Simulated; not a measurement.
A series of calculations on AlBH$_{6}$O

Part 1: Relaxation

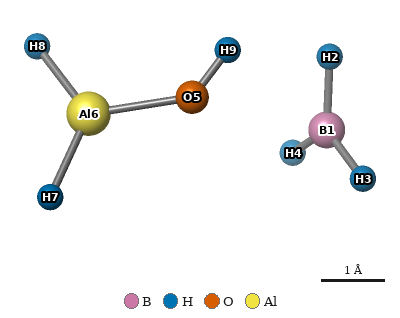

This is the input geometry for a relaxation of AlBH$_{6}$O. The picture is a ball-and-stick view, seen at a tilt.

The run was meant to prepare an end point of a later path (reaction) calculation, from a guessed geometry; whether the relaxed structure still is that end point isn't judged here.

Theory: RHF/def2-SVP.

Input file:
```yaml
crystal:
  periodic: [false, false, false]
  atoms:
    - { symbol: B, position_ang: [0.223978, 0.459819, 0.000503] }
    - { symbol: H, position_ang: [-0.251406, 0.465579, 1.096598] }
    - { symbol: H, position_ang: [1.40795, 0.55523, -0.135473] }
    - { symbol: H, position_ang: [-0.505, 0.460404, -0.950987] }
    - { symbol: O, position_ang: [-0.070449, -2.04345, 0.658195] }
    - { symbol: Al, position_ang: [-0.862056, -3.34688, -0.095827] }
    - { symbol: H, position_ang: [0.012359, -4.251798, -1.032686] }
    - { symbol: H, position_ang: [-2.396225, -3.579883, 0.171673] }
    - { symbol: H, position_ang: [-0.39785, -1.389622, 1.290705] }
basis:
  gaussian: { orbitals: def2-SVP }
hamiltonian:
  xc: hf
relax:
  f_tol: 0.03
  max_steps: 50
output:
  orbitals: {}
```

Launched with:
```bash
dft run input.yaml --threads 1 --pin off --max-ram 2048MiB --backend cpu --events-out ev --progress --plain --runs-dir out
```

### Predict the outcome.

H4 moves most after the best rigid fit: 1.30 Å. By element the largest moves are H 1.30 Å, Al 0.88 Å, B 0.85 Å, O 0.57 Å. Among the contacts that change: H4–Al6 3.918 → 1.767 Å, B1–Al6 3.960 → 2.351 Å, B1–O5 2.605 → 1.554 Å, O5–Al6 1.701 → 1.838 Å. New bonds form, among them: B1–Al6 (3.96 → 2.35 Å), B1–O5 (2.60 → 1.55 Å), H4–Al6 (3.92 → 1.77 Å). Among the angles between lasting bonds that change: H3–B1–H4 120.8° → 106.3°, H2–B1–H4 119.1° → 106.4°, O5–Al6–H8 119.4° → 112.4°. Among other motions, torsion angles change about O5–Al6 by about 30°. After 18 accepted moves (19 points after the start) the energy has fallen by 100.3 kJ/mol. The largest force component goes from 1.2 to 0.018 eV/Å. The line search rejected the trial step at point 17 of the run, counted from 0. Cost: 23 s on 1 thread of Arm Neoverse V1, on a shared host, peak memory 0.14 GiB.

Final geometry:

```xyz
9

B     0.0552   -0.3567    0.1480
H    -0.6843    0.4404    0.6678
H     1.1200    0.0226   -0.2603
H    -0.5923   -0.8394   -0.8989
O     0.1792   -1.6555    0.9917
Al   -0.7531   -2.5087   -0.3429
H     0.1273   -3.4273   -1.2599
H    -2.2517   -2.7787    0.0506
H    -0.0389   -1.5674    1.9067
```

After the run, drawn alike:

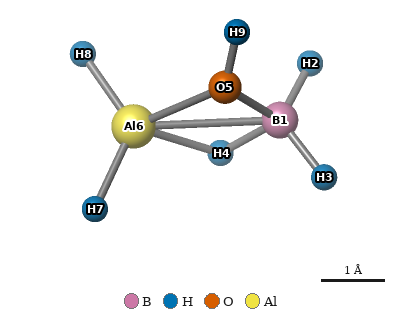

Limits of the set-up: Hartree-Fock leaves out electron correlation.

Part 2: Relaxation

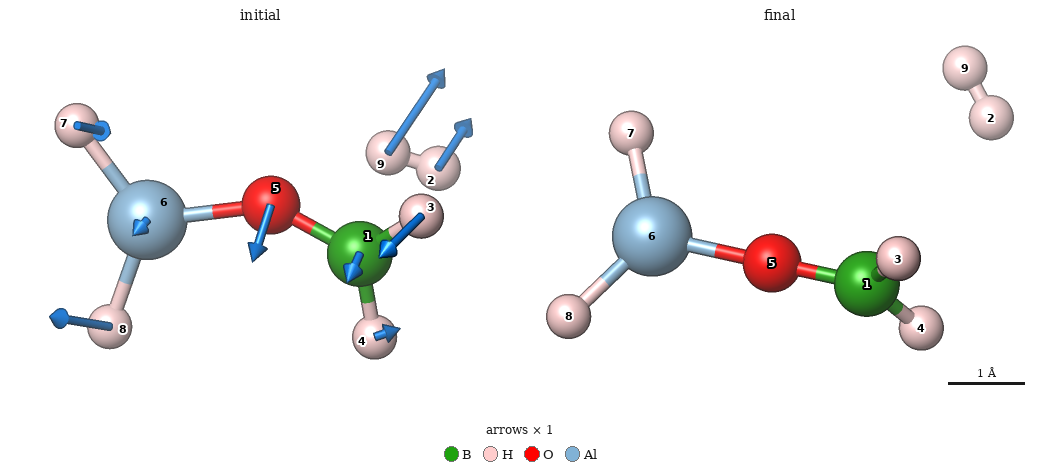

The structure of AlBH₆O before (left) and after (right) a relaxation, at one scale. The blue arrows give the displacements, at their true length.

The picture is a ball-and-stick view, seen at a tilt.

The run was meant to prepare an end point of a later path (reaction) calculation, from a guessed geometry; whether the relaxed structure still is that end point isn't judged here.

The calculation used an electronic-structure code, RHF/def2-SVP.

Input file:
```yaml
crystal:
  periodic: [false, false, false]
  atoms:
    - { symbol: B, position_ang: [0.022209, -0.313402, -0.353237] }
    - { symbol: H, position_ang: [0.080752, 0.055113, 2.015914] }
    - { symbol: H, position_ang: [1.055355, 0.29734, -0.437968] }
    - { symbol: H, position_ang: [-1.029457, 0.261764, -0.509897] }
    - { symbol: O, position_ang: [0.037573, -1.670103, -0.146795] }
    - { symbol: Al, position_ang: [-0.810009, -3.132366, -0.384745] }
    - { symbol: H, position_ang: [-0.037477, -4.46825, -0.103631] }
    - { symbol: H, position_ang: [-2.296669, -3.075155, -0.894795] }
    - { symbol: H, position_ang: [0.139023, -0.62554, 1.817853] }
basis:
  gaussian: { orbitals: def2-SVP }
hamiltonian:
  xc: hf
relax:
  f_tol: 0.03
  max_steps: 50
```

Launched with:
```bash
dft run input.yaml --threads 1 --pin off --max-ram 2048MiB --backend cpu --events-out ev --progress --plain --runs-dir out
```

> What changed between the two?

The atom that moves furthest after the best rigid fit is H9 (1.58 Å). By element the largest moves are H 1.58 Å, O 0.83 Å, B 0.51 Å, Al 0.34 Å. Among the contacts that change: B1–O5 1.372 → 1.333 Å, H2–H9 0.711 → 0.747 Å, O5–Al6 1.707 → 1.693 Å, B1–H3 1.203 → 1.207 Å. Among the angles between lasting bonds that change: B1–O5–Al6 145.1° → 179.6°. Over 22 accepted moves (25 points after the start) the energy falls by 35.6 kJ/mol. The largest force component goes from 1.4 to 0.0024 eV/Å. The line search rejected the trial steps at points 9, 14, 15 of the run, counted from 0. The forces were under the threshold at step 13 (counted from 0), but the run went on from there. The run took 27 s on 1 thread of Arm Neoverse V1, with other jobs on the host, peak memory 0.14 GiB.

Limits of the set-up: Hartree-Fock leaves out electron correlation.

Part 3: Path

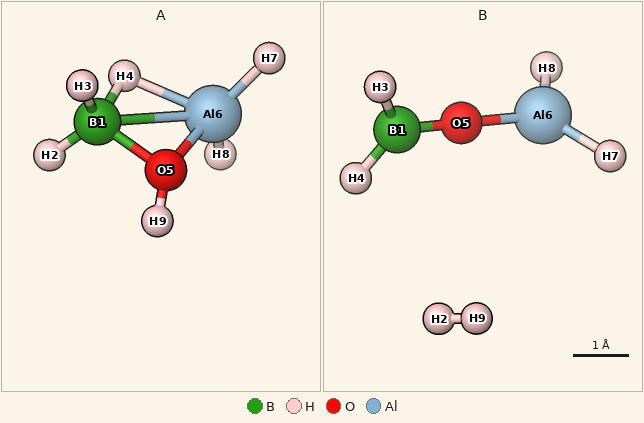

The two relaxed end points of a path for AlBH₆O. The picture is a ball-and-stick view, seen at a tilt.

The calculation used an electronic-structure code, RHF/def2-SVP.

Run with 5 movable images; climbing image; force threshold 0.05 eV/Å; iteration limit 60.

Start:
```xyz
9

B     0.0627   -0.3598    0.1598
H    -0.6911    0.4458    0.6449
H     1.1472    0.0085   -0.2044
H    -0.5442   -0.8411   -0.9118
O     0.1392   -1.6563    1.0127
Al   -0.7432   -2.5066   -0.3571
H     0.1670   -3.4366   -1.2325
H    -2.2596   -2.7619   -0.0264
H    -0.1167   -1.5626    1.9174
```

End:
```xyz
9

B     0.0594   -0.3380   -0.8113
H    -0.1214    0.2126    3.0402
H     1.1710   -0.0698   -1.1979
H    -0.6792    0.5457   -0.4494
O    -0.3519   -1.6055   -0.7854
Al   -0.8784   -3.2134   -0.7403
H    -0.6095   -4.0400    0.5668
H    -1.6043   -3.7850   -2.0093
H     0.1756   -0.3773    3.3892
```

Q: What barrier does the band find between them, and by what path?

A: Forward barrier 48.4 kcal/mol, backward barrier 53.0 kcal/mol, with image 3 at the top; the reaction energy is −4.6 kcal/mol. Breaking: B1–H2 (1.21 → 1.36 at the top → 3.89 Å), H4–Al6 (1.77 → 3.67 at the top → 3.78 Å), O5–H9 (0.94 → 1.22 at the top → 4.38 Å). Forming: H2–H9 (2.45 → 1.02 at the top → 0.75 Å). The band is converged. At the top, the vibrational analysis gives one imaginary mode (1903i cm⁻¹), as a transition state must have.

Energies of the converged images:

| image | path (Å) | E (kcal/mol) |
| --- | --- | --- |
| 0 | 0.00 | 0.0 |
| 1 | 1.74 | 12.8 |
| 2 | 3.48 | 14.4 |
| 3 | 5.23 | 48.4 |
| 4 | 6.44 | 0.3 |
| 5 | 7.65 | -4.5 |
| 6 | 8.86 | -4.6 |

The geometry at the top of the path:

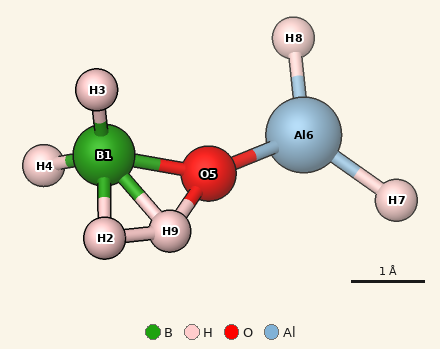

Limits of the set-up: Hartree-Fock leaves out electron correlation.
